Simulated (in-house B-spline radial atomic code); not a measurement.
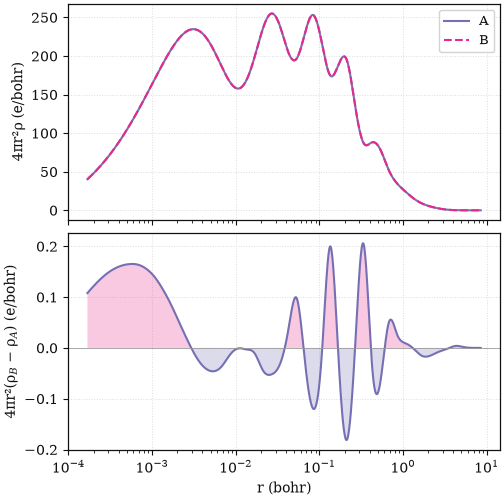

The Og²⁺ ion in [Rn] 5f14 6d10 7s2 7p4 (high spin) was computed by two methods: HSE06; r2SCAN0. Both runs are scalar-relativistic, spin-polarised and spherical. Computed with an in-house B-spline radial code.

The plot shows both radial densities and the radial density of run B less that of run A; on the logarithmic r axis, areas aren't charges.

A is r2SCAN0 and B is HSE06.

**Where does the charge move between the methods?**

B holds 0.047 electrons more than A where the difference is positive (most at r = 0.33 bohr) and as many fewer where it is negative (most at r = 0.21 bohr), out of 116 electrons.

Time and hardware: of two timed runs behind this, the shorter took 1.3 s of wall time and the longer 5.8 s, on one thread (processor not recorded).
